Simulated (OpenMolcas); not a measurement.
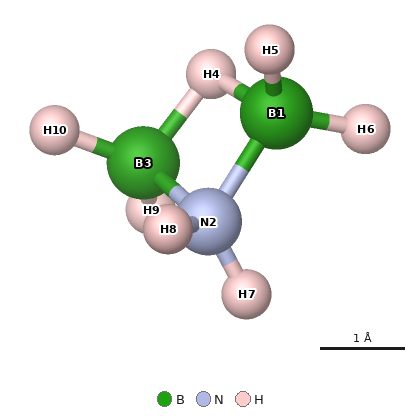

Figure 1. The structure (ball-and-stick view, seen at a tilt; atoms are numbered from 1 in the order of the input).

B₂NH₇: energy and gradient calculation (part 1 of 2)

- system: B₂NH₇
- method: M06-2X/6-311+G**, RKS (OpenMolcas 26.06)

The geometry comes from this level: GFN2-xTB.

The input:
```
* B2H7N Kohn-Sham DFT
>>> EXPORT MOLCAS_PRINT=2

&GATEWAY
  BASLIB = $CurrDir
  COORD
  10
  angstrom
  B        0.610040       0.718790      -0.405110
  N       -0.689730       0.383640       0.370470
  B       -0.073060      -1.016690       0.116980
  H        0.997740      -0.555620      -0.537630
  H        0.411470       1.135930      -1.489330
  H        1.420560       1.261220       0.256260
  H       -0.739630       0.691800       1.330740
  H       -1.562120       0.586200      -0.095940
  H        0.317500      -1.537810       1.099080
  H       -0.692760      -1.667450      -0.645510
  BASIS = 6-311pGss
  GROUP = NoSym

&SEWARD
  GRIDINPUT
  Grid=UltraFine
  End of Grid

&SCF
  KSDFT = M062X
  THRESHOLDS = 1e-10 1e-07 1e-07 1e-05
  PRORBITALS = 1 1

&ALASKA
```

Machine: 1 thread of Intel Xeon (Sapphire Rapids), 176 GiB of memory available, shared host.

Launched with:
```bash
export MOLCAS_MEM=1860
pymolcas mol.input > mol.log
```

What the program printed:
```
--- Start Module: gateway ---

                                              &GATEWAY

                       available to each process: 1.9 GB of memory, 1 thread

 Basis Set     1 Label: B.6-311PGSS
 Basis set is read from library:.
 basistype.tbl is not found

 Basis Set     2 Label: N.6-311PGSS
 Basis set is read from library:.
 basistype.tbl is not found

 Basis Set     3 Label: B.6-311PGSS
 Basis set is read from library:.
 basistype.tbl is not found

 Basis Set     4 Label: H.6-311PGSS
 Basis set is read from library:.
 basistype.tbl is not found

++    Symmetry information:
      ---------------------

                    Character Table for C1

                             E
                    a        1  x, y, xy, Rz, z, xz, Ry, yz, Rx, I
--

++    Basis set information:
      ----------------------

      Basis set label: B.6-311PGSS.........

      Electronic valence basis set:
      ------------------
      Associated Effective Charge   5.000000 au
      Associated Actual Charge      5.000000 au
      Nuclear Model: Point charge

      Shell  nPrim  nBasis  Cartesian Spherical Contaminant
         s      12       5        X
         p       6       4        X
         d       1       1                 X

      Basis set label: N.6-311PGSS.........

      Electronic valence basis set:
      ------------------
      Associated Effective Charge   7.000000 au
      Associated Actual Charge      7.000000 au
      Nuclear Model: Point charge

      Shell  nPrim  nBasis  Cartesian Spherical Contaminant
         s      12       5        X
         p       6       4        X
         d       1       1                 X

      Basis set label: B.6-311PGSS.........

      Electronic valence basis set:
      ------------------
      Associated Effective Charge   5.000000 au
      Associated Actual Charge      5.000000 au
      Nuclear Model: Point charge

      Shell  nPrim  nBasis  Cartesian Spherical Contaminant
         s      12       5        X
         p       6       4        X
         d       1       1                 X

      Basis set label: H.6-311PGSS.........

      Electronic valence basis set:
      ------------------
      Associated Effective Charge   1.000000 au
      Associated Actual Charge      1.000000 au
      Nuclear Model: Point charge

      Shell  nPrim  nBasis  Cartesian Spherical Contaminant
         s       5       3        X
         p       1       1        X
--

++    Molecular structure info:
      -------------------------

                    ************************************************
                    **** Cartesian Coordinates / bohr, angstrom ****
                    ************************************************

     Center  Label                x              y              z                     x              y              z
        1      B1               1.152809       1.358316      -0.765547              0.610040       0.718790      -0.405110
        2      N2              -1.303401       0.724975       0.700087             -0.689730       0.383640       0.370470
        3      B3              -0.138063      -1.921266       0.221060             -0.073060      -1.016690       0.116980
        4      H4               1.885455      -1.049970      -1.015973              0.997740      -0.555620      -0.537630
        5      H5               0.777566       2.146597      -2.814426              0.411470       1.135930      -1.489330
        6      H6               2.684469       2.383360       0.484261              1.420560       1.261220       0.256260
        7      H7              -1.397698       1.307313       2.514734             -0.739630       0.691800       1.330740
        8      H8              -2.951979       1.107757      -0.181300             -1.562120       0.586200      -0.095940
        9      H9               0.599988      -2.906040       2.076960              0.317500      -1.537810       1.099080
       10      H10             -1.309127      -3.151024      -1.219837             -0.692760      -1.667450      -0.645510

                    ***************************************
                    *    InterNuclear Distances / bohr    *
                    ***************************************

               1 B1            2 N2            3 B3            4 H4            5 H5            6 H6
    1 B1       0.000000
    2 N2       2.929534        0.000000
    3 B3       3.659973        2.930881        0.000000
    4 H4       2.529689        4.032877        2.526665        0.000000
    5 H5       2.227128        4.324723        5.157524        3.831434        0.000000
    6 H6       2.226819        4.324342        5.154199        3.831042        3.817548        0.000000
    7 H7       4.155470        1.908129        4.155880        5.366728        5.816882        4.684527
    8 H8       4.153722        1.908187        4.153913        5.362204        4.682098        5.817189
    9 H9       5.154628        4.324689        2.226851        3.829316        7.034652        5.904194
   10 H10      5.157679        4.325448        2.227079        3.829013        5.912849        7.034356

               7 H7            8 H8            9 H9           10 H10
    7 H7       0.000000
    8 H8       3.118367        0.000000
    9 H9       4.683453        5.816079        0.000000
   10 H10      5.816496        4.681318        3.817540        0.000000

                    *******************************************
                    *    InterNuclear Distances / angstrom    *
                    *******************************************

               1 B1            2 N2            3 B3            4 H4            5 H5            6 H6
    1 B1       0.000000
    2 N2       1.550243        0.000000
    3 B3       1.936774        1.550956        0.000000
    4 H4       1.338654        2.134106        1.337054        0.000000
    5 H5       1.178545        2.288545        2.729244        2.027508        0.000000
    6 H6       1.178382        2.288343        2.727485        2.027300        2.020160        0.000000
    7 H7       2.198980        1.009738        2.199197        2.839950        3.078161        2.478945
    8 H8       2.198055        1.009769        2.198156        2.837556        2.477659        3.078324
    9 H9       2.727712        2.288527        1.178399        2.026387        3.722577        3.124365
   10 H10      2.729326        2.288929        1.178519        2.026227        3.128945        3.722421

               7 H7            8 H8            9 H9           10 H10
    7 H7       0.000000
    8 H8       1.650169        0.000000
    9 H9       2.478377        3.077737        0.000000
   10 H10      3.077957        2.477247        2.020155        0.000000

                    **************************************
                    *    Valence Bond Angles / degree    *
                    **************************************
                          Atom centers                 Phi
                      2 N2       1 B1       4 H4        94.96
                      2 N2       1 B1       5 H5       113.30
                      2 N2       1 B1       6 H6       113.29
                      4 H4       1 B1       5 H5       107.14
                      4 H4       1 B1       6 H6       107.13
                      5 H5       1 B1       6 H6       117.99
                      1 B1       2 N2       3 B3        77.29
                      1 B1       2 N2       7 H7       116.82
                      1 B1       2 N2       8 H8       116.74
                      3 B3       2 N2       7 H7       116.78
                      3 B3       2 N2       8 H8       116.69
                      7 H7       2 N2       8 H8       109.59
                      2 N2       3 B3       4 H4        95.00
                      2 N2       3 B3       9 H9       113.26
                      2 N2       3 B3      10 H10      113.28
                      4 H4       3 B3       9 H9       107.16
                      4 H4       3 B3      10 H10      107.14
                      9 H9       3 B3      10 H10      117.99
                      1 B1       4 H4       3 B3        92.74

           ***************************************************************
           *              Valence Dihedral Angles / degree               *
           ***************************************************************
                    Atom centers                       Phi1     Phi2     Theta
           4 H4       1 B1       2 N2       7 H7         94.96   116.82   113.88
           4 H4       1 B1       2 N2       8 H8         94.96   116.74  -113.62
           5 H5       1 B1       2 N2       7 H7        113.30   116.82  -135.05
           5 H5       1 B1       2 N2       8 H8        113.30   116.74    -2.56
           6 H6       1 B1       2 N2       7 H7        113.29   116.82     2.82
           6 H6       1 B1       2 N2       8 H8        113.29   116.74   135.32
           2 N2       1 B1       4 H4       3 B3         94.96    92.74    -0.09
           3 B3       2 N2       1 B1       4 H4         77.29    94.96     0.08
           3 B3       2 N2       1 B1       5 H5         77.29   113.30   111.14
           3 B3       2 N2       1 B1       6 H6         77.29   113.29  -110.98
           1 B1       2 N2       3 B3       4 H4         77.29    95.00    -0.08
           1 B1       2 N2       3 B3       9 H9         77.29   113.26   111.02
           1 B1       2 N2       3 B3      10 H10        77.29   113.28  -111.16
           7 H7       2 N2       3 B3       9 H9        116.78   113.26    -2.83
           7 H7       2 N2       3 B3      10 H10       116.78   113.28   134.99
           8 H8       2 N2       3 B3       9 H9        116.69   113.26  -135.22
           8 H8       2 N2       3 B3      10 H10       116.69   113.28     2.60
           4 H4       3 B3       2 N2       7 H7         95.00   116.78  -113.93
           4 H4       3 B3       2 N2       8 H8         95.00   116.69   113.68
           3 B3       4 H4       1 B1       5 H5         92.74   107.14  -116.33
           3 B3       4 H4       1 B1       6 H6         92.74   107.13   116.15
           1 B1       4 H4       3 B3       2 N2         92.74    95.00     0.09
           1 B1       4 H4       3 B3       9 H9         92.74   107.16  -116.13
           1 B1       4 H4       3 B3      10 H10        92.74   107.14   116.33
--

            Nuclear Potential Energy             72.32206803 au

--- Stop Module: gateway /rc=_RC_ALL_IS_WELL_ ---

--- Start Module: seward ---

                                              &SEWARD

                       available to each process: 1.9 GB of memory, 1 thread

               SEWARD will generate:
                  Multipole Moment integrals up to order  2
                  Kinetic Energy integrals
                  Nuclear Attraction integrals (point charge)
                  One-Electron Hamiltonian integrals
                  Velocity integrals
                  Orbital angular momentum around ( -0.1576   0.0880   0.0848 )
                  Velocity quadrupole around ( -0.1576   0.0880   0.0848 )
                  Two-Electron Repulsion integrals

                   Integrals are discarded if absolute value <: 1.00E-14
                   Integral cutoff threshold is set to       <: 1.00E-16

            Nuclear Potential Energy             72.32206803 au

      Basis set specifications :
      Symmetry species         a
      Basis functions          108

--- Stop Module: seward /rc=_RC_ALL_IS_WELL_ ---
--- Module seward spent 11 seconds ---

--- Start Module: scf ---

                                                &SCF

                       available to each process: 1.9 GB of memory, 1 thread

 ###############################################################################
 ###     Minimized-density-differences option turned off!                    ###
 ###############################################################################
++    Input section:
      --------------

      Header of the integral files:

      Cartesian coordinates in angstrom:
      -----------------------------------------------------
      No.  Label        X            Y            Z
      -----------------------------------------------------
       1   B1         0.61004000   0.71879000  -0.40511000
       2   N2        -0.68973000   0.38364000   0.37047000
       3   B3        -0.07306000  -1.01669000   0.11698000
       4   H4         0.99774000  -0.55562000  -0.53763000
       5   H5         0.41147000   1.13593000  -1.48933000
       6   H6         1.42056000   1.26122000   0.25626000
       7   H7        -0.73963000   0.69180000   1.33074000
       8   H8        -1.56212000   0.58620000  -0.09594000
       9   H9         0.31750000  -1.53781000   1.09908000
      10   H10       -0.69276000  -1.66745000  -0.64551000
      -----------------------------------------------------
      Nuclear repulsion energy =   72.32206803
--

++    Orbital specifications:
      -----------------------

      Symmetry species               1
                                     a
      Frozen orbitals                0
      Occupied orbitals             12
      Secondary orbitals            96
      Deleted orbitals               0
      Total number of orbitals     108
      Number of basis functions    108
--

      Molecular charge                           0.000
```

Timing: the OpenMolcas run behind this (10 atoms in its input) took 85 s on one thread of Intel Xeon Platinum 8488C (Sapphire Rapids). The machine was shared, so the time is rough.
